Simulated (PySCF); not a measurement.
## Electronic structure of C7H13InS2 in real space

```xyz
23

In    2.0390    0.0798    0.1893
C     1.8855   -0.8413    2.1366
H     0.8239   -0.9155    2.4135
H     2.4129   -0.2491    2.8987
H     2.3176   -1.8528    2.1155
C     3.6594    0.8234   -1.0266
H     3.3423    0.8514   -2.0786
H     4.5526    0.1887   -0.9370
H     3.9230    1.8441   -0.7122
S     0.2574    1.9506    0.1716
C    -1.2714    1.2313    0.1895
C    -2.3857    2.1543    0.6133
C    -1.6827   -0.0567   -0.1858
C    -1.0753   -1.1021   -0.8909
C    -1.9971   -2.2018   -1.3495
S     0.5386   -1.3389   -1.3529
H    -2.9450    1.7028    1.4487
H    -2.0019    3.1309    0.9311
H    -3.0984    2.2994   -0.2145
H    -2.7562   -0.2163   -0.0337
H    -3.0046   -1.8249   -1.5774
H    -2.0899   -2.9495   -0.5433
H    -1.5868   -2.7184   -2.2271
```

Geometry: PBE0-D3(BJ)/def2-SVP; core potentials replace the inner electrons of In.

Level of theory: PBE0/def2-SVPD, SCF density, gas phase, scalar-relativistic core potentials on the heavy atoms in PySCF.

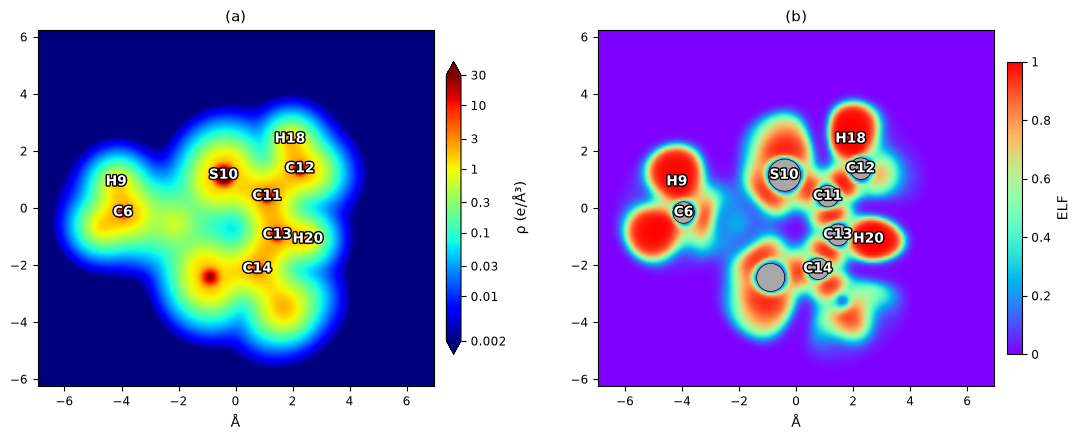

Figure 1. (a) electron density; (b) electron localisation function on the plane of atoms S10, C11 and C13. Grey discs cover the atomic cores in the ELF map.

Q: What does the map show?

A:
- The section cuts through C, H and S sites.
- C–C (1.40 Å): ρ is about 2 e/Å³ halfway; the ELF peaks at about 0.95 between the atoms; localised, covalent bonding.
- C–S (1.69 Å): ρ at the midpoint is about 1.5 e/Å³; the ELF peaks at about 0.90 between the atoms, as expected for a covalent bond.
- C–H (1.10 Å): ρ is about 1.9 e/Å³ halfway; the ELF climbs to about 1 towards the hydrogen, as it does in any bond to H: an ordinary covalent bond to hydrogen.
- C–C (1.51 Å): ρ is about 1.7 e/Å³ halfway; the ELF peaks at about 0.95 between the atoms: a shared electron pair.
- The ELF also peaks beside S16 and S10, away from the bonds: lone-pair regions.

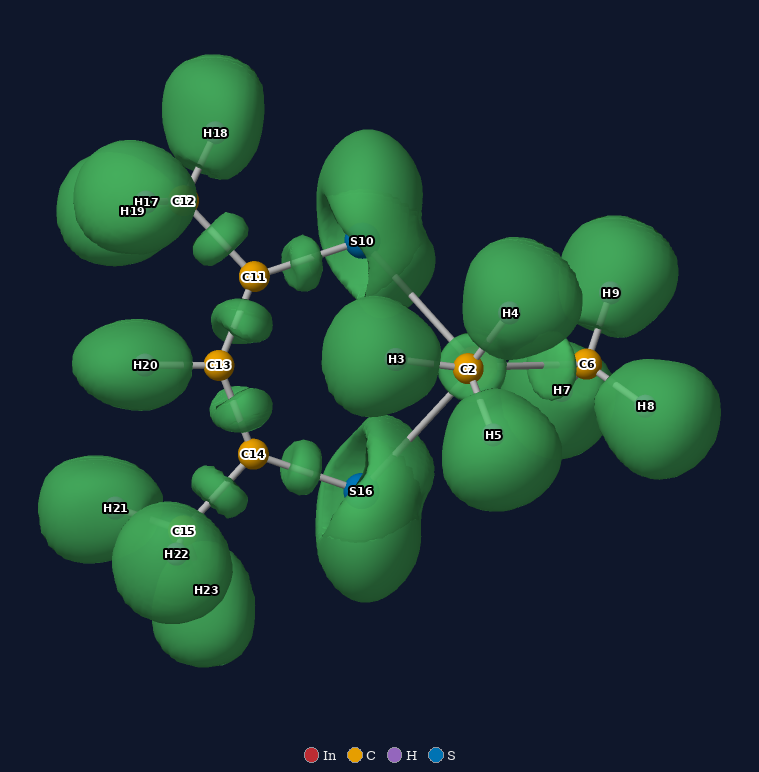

Figure 2. Isosurface of the electron localisation function at 0.8 (green), seen across its widest extent. Core shells and regions of very low density are left out.

Q: Where are the electrons localised?

A: The ELF exceeds this value in four regions between bonded C–C atoms (shared pairs), two regions between bonded C–S atoms (shared pairs), 13 regions around hydrogen nuclei, two lobes of the valence shell of C pointing towards In (polar bonds) and two regions wrapped around S (the valence shell of each).

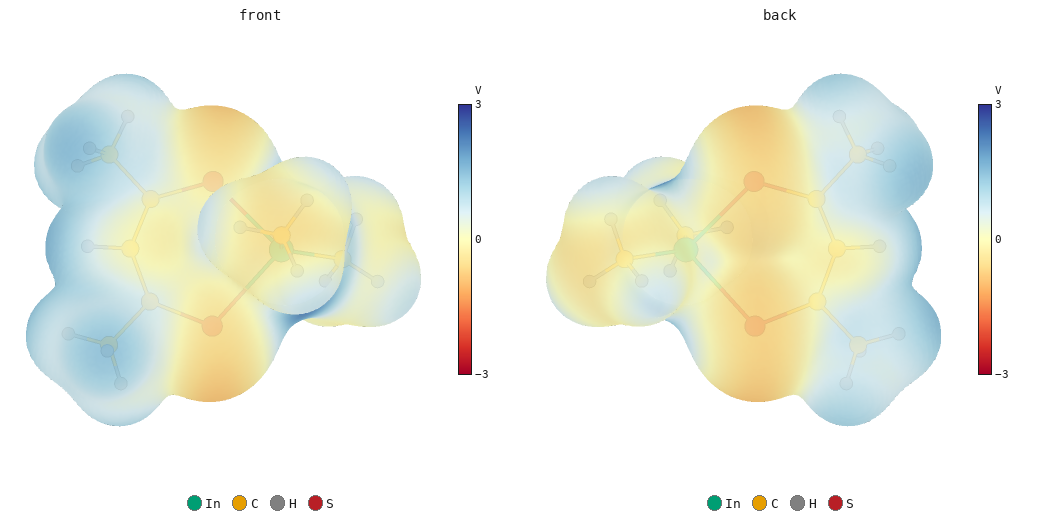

Figure 3. The electrostatic potential painted on the density surface at 0.004 e/bohr³, seen from the front and from behind; red is negative and blue positive.

Q: Which sites attract a positive test charge, and which a negative one?

A: A positive charge is drawn to the negative regions and a negative charge to the positive ones. The most negative region (about −0.8 V, or −18 kcal/mol for a unit charge) lies over S10 and S16, the most positive (about +2.1 V, or +48 kcal/mol for a unit charge) over In1.

The TDDFT PBE0/def2-SVPD run behind this (23 atoms in its input) needed 3.6 min (wall time) on one thread of Arm Neoverse V1, with a peak memory of 1.7 GiB. The host was shared with other jobs.
